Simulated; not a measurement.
# What passes: Ag chain with one O atom in line

The transmission of an Ag chain with one O atom in line, at zero bias (PBE). The grey steps count the channels that the perfect lead has open at each energy, the most that could pass. Both spins are treated alike.

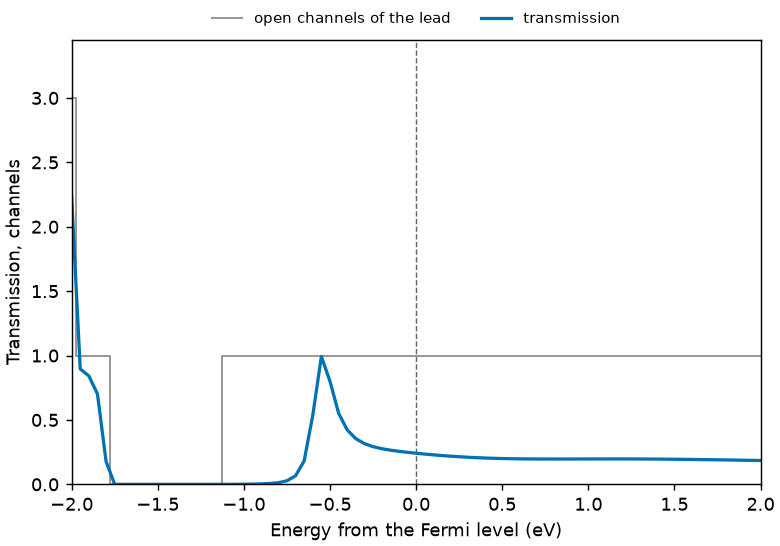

At the Fermi level the lead offers one channel for each spin, of which 0.241 gets through. That makes a conductance of 0.241 G₀ (G₀ = 2e²/h). The leads are straight, evenly spaced chains, which a free chain of such atoms needn't be.

Values given without a source come from calculations.

Run time: 3.7 min on 2 threads of Intel Xeon at 2.70GHz, shared host (SCF and transmission, PBE, Ag10O, 11 atoms, k-mesh 1×1×3, cutoff 420 eV).
